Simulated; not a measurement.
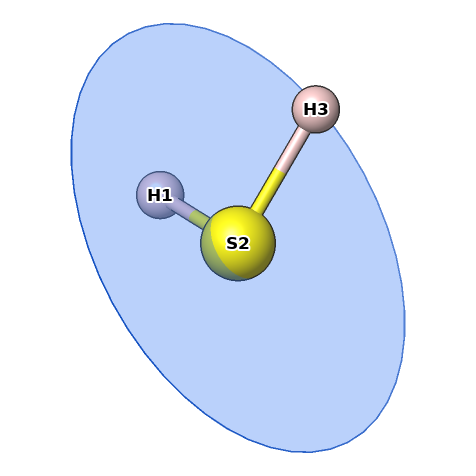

A disc through the centre of mass is drawn in. Distant atoms are faded towards the background colour. The geometry was computed by an optimisation with PBE0-D4/def2-TZVP.

Q: Is the plane of the disc a mirror plane of the structure?

A: Yes. The reflection leaves S2 in place and moves H1 ↔ H3. The point group is C2v.

The PBE0-D4/def2-TZVP relaxation behind this (3 atoms in its input) took 0.65 s (wall time) on 4 threads of Arm Neoverse V1. The host was shared with other jobs. The program was a development build.
